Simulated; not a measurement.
# CH6AsInO: geometry optimisation

Aim: relax CH6AsInO at this level.

Method: RKS PBE-D4/def2-SVP; program: unnamed code.

## (1) The starting structure

SMILES `C[AsH][InH][OH]`, 10 atoms, charge 0, spin multiplicity 1.

Atoms are counted from 1 here; the program's logs count them from 0.

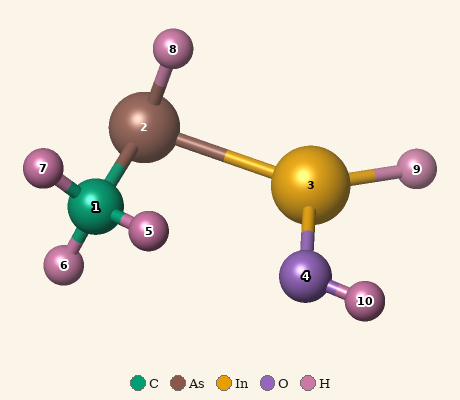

As it starts; carbon teal, arsenic brown, indium amber, oxygen purple, hydrogen pink; atoms are numbered from 1 in the order of the file.

Geometry (Å):

```
atom    x (Å)    y (Å)    z (Å)
  C1  -1.4402   0.4236  -0.7681
 As2  -1.3739  -0.5610   0.9787
 In3   1.2250  -0.3535   1.2323
  O4   1.8288   0.6360  -0.4533
  H5  -0.4637   0.4511  -1.2854
  H6  -1.7543   1.4601  -0.5393
  H7  -2.2108  -0.0501  -1.4068
  H8  -1.0972  -1.9564   0.3626
  H9   2.4883  -0.7948   2.3597
 H10   2.7980   0.7450  -0.4804
```

## (2) Relaxation

input.yaml reads:

```yaml
crystal:
  periodic: [false, false, false]
  atoms:
    - { symbol: C, position_ang: [-1.440233, 0.423563, -0.768123] }
    - { symbol: As, position_ang: [-1.373886, -0.56097, 0.97873] }
    - { symbol: In, position_ang: [1.225037, -0.353467, 1.23227] }
    - { symbol: O, position_ang: [1.828795, 0.635984, -0.453337] }
    - { symbol: H, position_ang: [-0.463745, 0.451058, -1.285397] }
    - { symbol: H, position_ang: [-1.754327, 1.460106, -0.539339] }
    - { symbol: H, position_ang: [-2.210834, -0.050057, -1.406754] }
    - { symbol: H, position_ang: [-1.097161, -1.956356, 0.362605] }
    - { symbol: H, position_ang: [2.488321, -0.79484, 2.359742] }
    - { symbol: H, position_ang: [2.798032, 0.744978, -0.480396] }
basis:
  gaussian: { orbitals: def2-SVP }
hamiltonian:
  xc: pbe
  dispersion: d4
output:
  forces: true
relax:
  f_tol: 0.003
  max_steps: 120
```

On the command line:

```console
> dft run input.yaml --threads 1 --pin off --max-ram 2560MiB --backend cpu --events-out ev --progress --plain --runs-dir out
```

Output:

```text
Warning: RAYON_NUM_THREADS=1 ignored (pool sized by the plan → 1); use --threads N
The last accepted step is kept in <dir> (removed where the run ends without a failure and the disk answers)
Engine: dft, x86_64-unknown-linux-gnu
Functional definition: PBE
  parameter kappa = 0.804
  parameter beta = 0.06672455060314922
  exchange = pbe_x(kappa = kappa, mu = beta*pi^2/3)
  correlation = pbe_c(beta = beta)
1328 factors; their error is unknown
mean field evaluation 1: about -69160.7766 eV, gradient 8.0e1 eV
mean field evaluation 2: about -68975.9506 eV, gradient 2.1e2 eV
mean field evaluation 4: about -69173.6585 eV, gradient 1.8e1 eV
mean field evaluation 8: about -69174.5643 eV, gradient 3.8e-1 eV
mean field evaluation 16: about -69174.5099 eV, gradient 1.7e-3 eV
mean field -69174.50987317 eV, -2542.1163496723 hartree, gradient 2.1e-5 eV, S^2 0.000000; 0 other end points of the search recorded, 0 dependent functions left out
the calculation of the forces begins
reference -69174.50992035 eV, -2542.1163514061 hartree; 37, 37 occupied and 79, 79 virtual orbitals, 1328 factors
relax step   1: F+E_penalty+E_count = -69174.72880126 eV  Δ(F+E_penalty+E_count) = +0.000e0 eV  max|allowed force component| = 2.733e-2 eV/Å  Δτ_max = 0.0000 Å  (29 SCF iters, accepted)
these checks for a lower state are left out or cut short: starts, cluster_reference, orbital_swaps, neighbouring_geometries, increment
1328 factors; their error is unknown
mean field -69174.50964909 eV, -2542.1163414373 hartree, gradient 1.4e-5 eV, S^2 0.000000; 0 other end points of the search recorded, 0 dependent functions left out
the calculation of the forces begins
reference -69174.50969625 eV, -2542.1163431705 hartree; 37, 37 occupied and 79, 79 virtual orbitals, 1328 factors
relax step   2: F+E_penalty+E_count = -69174.72881287 eV  Δ(F+E_penalty+E_count) = -1.161e-5 eV  max|allowed force component| = 1.549e-2 eV/Å  Δτ_max = 0.0166 Å  (31 SCF iters, accepted)
these checks for a lower state are left out or cut short: starts, cluster_reference, orbital_swaps, neighbouring_geometries, increment
1328 factors; their error is unknown
mean field evaluation 32: about -69174.5100 eV, gradient 3.9e-4 eV
mean field -69174.50999039 eV, -2542.1163539798 hartree, gradient 1.4e-5 eV, S^2 0.000000; 0 other end points of the search recorded, 0 dependent functions left out
the calculation of the forces begins
reference -69174.51003756 eV, -2542.1163557132 hartree; 37, 37 occupied and 79, 79 virtual orbitals, 1328 factors
relax step   3: F+E_penalty+E_count = -69174.72904457 eV  Δ(F+E_penalty+E_count) = -2.317e-4 eV  max|allowed force component| = 7.959e-3 eV/Å  Δτ_max = 0.0079 Å  (31 SCF iters, accepted)
these checks for a lower state are left out or cut short: starts, cluster_reference, orbital_swaps, neighbouring_geometries, increment
1328 factors; their error is unknown
mean field -69174.51002968 eV, -2542.1163554236 hartree, gradient 1.7e-5 eV, S^2 0.000000; 0 other end points of the search recorded, 0 dependent functions left out
the calculation of the forces begins
reference -69174.51007684 eV, -2542.1163571569 hartree; 37, 37 occupied and 79, 79 virtual orbitals, 1328 factors
relax step   4: F+E_penalty+E_count = -69174.72907508 eV  Δ(F+E_penalty+E_count) = -3.051e-5 eV  max|allowed force component| = 4.797e-3 eV/Å  Δτ_max = 0.0065 Å  (24 SCF iters, accepted)
these checks for a lower state are left out or cut short: starts, cluster_reference, orbital_swaps, neighbouring_geometries, increment
1328 factors; their error is unknown
mean field -69174.51008005 eV, -2542.1163572749 hartree, gradient 1.4e-5 eV, S^2 0.000000; 0 other end points of the search recorded, 0 dependent functions left out
the calculation of the forces begins
reference -69174.51012721 eV, -2542.1163590080 hartree; 37, 37 occupied and 79, 79 virtual orbitals, 1328 factors
relax step   5: F+E_penalty+E_count = -69174.72911346 eV  Δ(F+E_penalty+E_count) = -3.838e-5 eV  max|allowed force component| = 4.394e-3 eV/Å  Δτ_max = 0.0145 Å  (31 SCF iters, accepted)
these checks for a lower state are left out or cut short: starts, cluster_reference, orbital_swaps, neighbouring_geometries, increment
1328 factors; their error is unknown
mean field -69174.51010243 eV, -2542.1163580972 hartree, gradient 1.5e-5 eV, S^2 0.000000; 0 other end points of the search recorded, 0 dependent functions left out
the calculation of the forces begins
reference -69174.51014959 eV, -2542.1163598305 hartree; 37, 37 occupied and 79, 79 virtual orbitals, 1328 factors
relax step   6: F+E_penalty+E_count = -69174.72912535 eV  Δ(F+E_penalty+E_count) = -1.189e-5 eV  max|allowed force component| = 4.213e-3 eV/Å  Δτ_max = 0.0061 Å  (24 SCF iters, accepted)
these checks for a lower state are left out or cut short: starts, cluster_reference, orbital_swaps, neighbouring_geometries, increment
1328 factors; their error is unknown
mean field -69174.51015262 eV, -2542.1163599419 hartree, gradient 2.5e-5 eV, S^2 0.000000; 0 other end points of the search recorded, 0 dependent functions left out
the calculation of the forces begins
reference -69174.51019979 eV, -2542.1163616753 hartree; 37, 37 occupied and 79, 79 virtual orbitals, 1328 factors
relax step   7: F+E_penalty+E_count = -69174.72914294 eV  Δ(F+E_penalty+E_count) = -1.758e-5 eV  max|allowed force component| = 3.325e-3 eV/Å  Δτ_max = 0.0070 Å  (24 SCF iters, accepted)
these checks for a lower state are left out or cut short: starts, cluster_reference, orbital_swaps, neighbouring_geometries, increment
1328 factors; their error is unknown
mean field evaluation 64: about -69174.5102 eV, gradient 7.6e-6 eV
mean field -69174.51020412 eV, -2542.1163618345 hartree, gradient 7.6e-6 eV, S^2 0.000000; 0 other end points of the search recorded, 0 dependent functions left out
the calculation of the forces begins
reference -69174.51025131 eV, -2542.1163635685 hartree; 37, 37 occupied and 79, 79 virtual orbitals, 1328 factors
relax step   8: F+E_penalty+E_count = -69174.72916030 eV  Δ(F+E_penalty+E_count) = -1.736e-5 eV  max|allowed force component| = 4.216e-3 eV/Å  Δτ_max = 0.0060 Å  (24 SCF iters, accepted)
these checks for a lower state are left out or cut short: starts, cluster_reference, orbital_swaps, neighbouring_geometries, increment
1328 factors; their error is unknown
mean field -69174.51026622 eV, -2542.1163641163 hartree, gradient 2.0e-5 eV, S^2 0.000000; 0 other end points of the search recorded, 0 dependent functions left out
the calculation of the forces begins
reference -69174.51031342 eV, -2542.1163658509 hartree; 37, 37 occupied and 79, 79 virtual orbitals, 1328 factors
relax step   9: F+E_penalty+E_count = -69174.72918241 eV  Δ(F+E_penalty+E_count) = -2.211e-5 eV  max|allowed force component| = 5.017e-3 eV/Å  Δτ_max = 0.0108 Å  (24 SCF iters, accepted)
these checks for a lower state are left out or cut short: starts, cluster_reference, orbital_swaps, neighbouring_geometries, increment
1328 factors; their error is unknown
mean field -69174.51027539 eV, -2542.1163644536 hartree, gradient 1.4e-5 eV, S^2 0.000000; 0 other end points of the search recorded, 0 dependent functions left out
the calculation of the forces begins
reference -69174.51032260 eV, -2542.1163661883 hartree; 37, 37 occupied and 79, 79 virtual orbitals, 1328 factors
relax step  10: F+E_penalty+E_count = -69174.72919405 eV  Δ(F+E_penalty+E_count) = -1.164e-5 eV  max|allowed force component| = 5.415e-3 eV/Å  Δτ_max = 0.0078 Å  (31 SCF iters, accepted)
these checks for a lower state are left out or cut short: starts, cluster_reference, orbital_swaps, neighbouring_geometries, increment
1328 factors; their error is unknown
mean field -69174.51026763 eV, -2542.1163641684 hartree, gradient 1.6e-5 eV, S^2 0.000000; 0 other end points of the search recorded, 0 dependent functions left out
the calculation of the forces begins
reference -69174.51031483 eV, -2542.1163659030 hartree; 37, 37 occupied and 79, 79 virtual orbitals, 1328 factors
relax step  11: F+E_penalty+E_count = -69174.72919923 eV  Δ(F+E_penalty+E_count) = -5.178e-6 eV  max|allowed force component| = 3.757e-3 eV/Å  Δτ_max = 0.0036 Å  (23 SCF iters, accepted)
these checks for a lower state are left out or cut short: starts, cluster_reference, orbital_swaps, neighbouring_geometries, increment
1328 factors; their error is unknown
mean field -69174.51024428 eV, -2542.1163633101 hartree, gradient 2.0e-5 eV, S^2 0.000000; 0 other end points of the search recorded, 0 dependent functions left out
the calculation of the forces begins
reference -69174.51029147 eV, -2542.1163650445 hartree; 37, 37 occupied and 79, 79 virtual orbitals, 1328 factors
relax step  12: F+E_penalty+E_count = -69174.72920078 eV  Δ(F+E_penalty+E_count) = -1.548e-6 eV  max|allowed force component| = 1.870e-3 eV/Å  Δτ_max = 0.0013 Å  (22 SCF iters, accepted)
1328 factors; their error is unknown
mean field evaluation 96: about -69173.6607 eV, gradient 1.8e1 eV
mean field -69174.51024428 eV, -2542.1163633101 hartree, gradient 1.9e-5 eV, S^2 0.000000; 1 other end points of the search recorded, 0 dependent functions left out
the calculation of the forces begins
reference -69174.51029147 eV, -2542.1163650446 hartree; 37, 37 occupied and 79, 79 virtual orbitals, 1328 factors
Total energy: -69174.72924797 eV, -2542.1244115475 hartree
Atom 0 at    -1.436894     0.414533    -0.772372 Å, force    -0.000527    -0.001346     0.001768 eV/Å
Atom 1 at    -1.375112    -0.551986     0.984496 Å, force     0.000486    -0.001160    -0.001870 eV/Å
Atom 2 at     1.224567    -0.353255     1.224044 Å, force    -0.000136    -0.001095     0.001064 eV/Å
Atom 3 at     1.829533     0.671064    -0.439066 Å, force     0.000527     0.000824    -0.000803 eV/Å
Atom 4 at    -0.466796     0.416648    -1.301869 Å, force     0.001395     0.000127    -0.000602 eV/Å
Atom 5 at    -1.726259     1.460799    -0.555613 Å, force    -0.000406     0.000983    -0.000236 eV/Å
Atom 6 at    -2.224209    -0.048840    -1.397288 Å, force    -0.000774     0.000138    -0.000270 eV/Å
Atom 7 at    -1.112759    -1.955778     0.384156 Å, force    -0.000110     0.001492     0.001044 eV/Å
Atom 8 at     2.487735    -0.823981     2.338711 Å, force    -0.000144     0.000148    -0.000068 eV/Å
Atom 9 at     2.800193     0.770794    -0.465199 Å, force    -0.000311    -0.000109    -0.000027 eV/Å
Dipole moment:     0.137589    -0.068139     0.070663 e Å
```

Run time: 66 s. Hardware: 1 thread of Intel Xeon Platinum 8175M at 2.50GHz (Skylake/Cascade Lake), shared host; peak memory 0.18 GiB.

Relaxation path:

```csv
step,energy from step 1 (eV),largest force component (eV/Å)
1,0.0000,0.0273
2,0.0000,0.0155
3,-0.0002,0.0080
4,-0.0003,0.0048
5,-0.0003,0.0044
6,-0.0003,0.0042
7,-0.0003,0.0033
8,-0.0004,0.0042
9,-0.0004,0.0050
10,-0.0004,0.0054
11,-0.0004,0.0038
12,-0.0004,0.0019
```

Bond lengths before and after, largest changes first:

```csv
bond,before (Å),after (Å),change (Å)
As2–In3,2.619,2.618,-0.001
As2–H8,1.550,1.549,-0.001
In3–O4,2.046,2.045,-0.001
In3–H9,1.750,1.749,-0.001
C1–H7,1.107,1.107,-0.000
O4–H10,0.976,0.976,+0.000
C1–H5,1.105,1.105,-0.000
C1–As2,2.006,2.006,-0.000
```

## (3) Summary of results

| quantity | value |
| --- | --- |
| energy gained | 0.0004 eV |
| root mean square move | 0.027 Å |
| dipole moment | 0.81 D |

What this shows: Bond lengths: C1–As2 2.006 Å, C1–H5 1.105 Å, C1–H6 1.107 Å, C1–H7 1.107 Å, As2–In3 2.618 Å, As2–H8 1.549 Å, In3–O4 2.045 Å, In3–H9 1.749 Å, O4–H10 0.976 Å. Angles: As2–C1–H5 113.2°, As2–C1–H6 107.0°, As2–C1–H7 108.3°, H5–C1–H6 108.8°, H5–C1–H7 110.8°, H6–C1–H7 108.7°, C1–As2–In3 94.3°, C1–As2–H8 95.9°, In3–As2–H8 86.3°, As2–In3–O4 104.9°, As2–In3–H9 139.0°, O4–In3–H9 116.1°, In3–O4–H10 111.5°. No frequencies were computed here.
